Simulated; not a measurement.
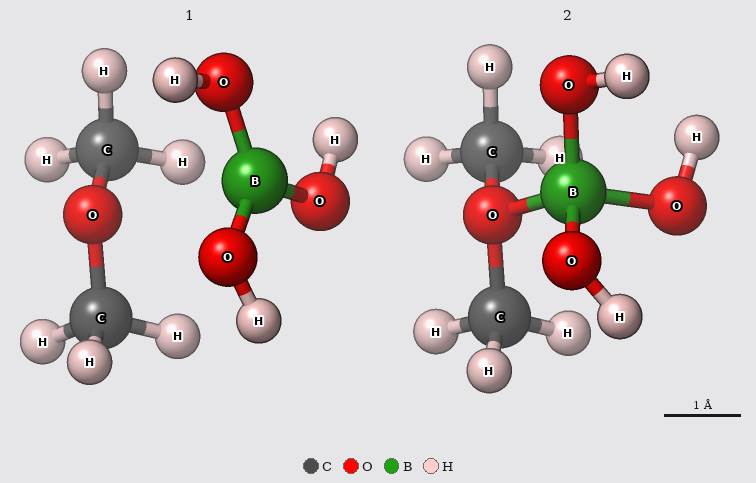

Two geometries of C2H9BO4 (coarse preliminary run), drawn at one scale. One is the start of a relaxation, the other its converged end. A ball-and-stick model, seen from a free direction.

Computed with RKS PBE-D4/def2-SVP. (force threshold 0.03 eV/Å; at most 200 steps)

**Which of the two is the end point?**

Structure 1 is the relaxed one. The start comes from a force field. An H atom moves most after the best rigid fit: 1.00 Å. Largest moves by element: H 1.00 Å, B 0.90 Å, O 0.46 Å, C 0.28 Å. Near-neighbour distances that change, for instance: B–O 1.451 → 2.672 Å, B–C 2.359 → 3.303 Å, B–C 2.420 → 3.305 Å, B–O 1.531 → 1.382 Å. Bonds break, among them: B–O (1.45 → 2.67 Å). Among the angles between lasting bonds that change: O–B–O 107.1° → 120.6°, O–B–O 106.6° → 119.5°, C–O–C 107.2° → 113.1°. After 11 accepted moves (12 points after the start) the energy has fallen by 2.022 eV. The largest force component goes from 7 to 0.0069 eV/Å. The line search rejected the trial step at point 6 of the run, counted from 0.

Timing: the run behind this (16 atoms in its input) took 14 s on 4 threads of Intel Xeon 6975P-C. Command: `dft run in.yaml --threads 4 --pin off --events-out ev --progress --plain --max-ram 11315MiB`. The host was shared with other jobs. The program was a development build.
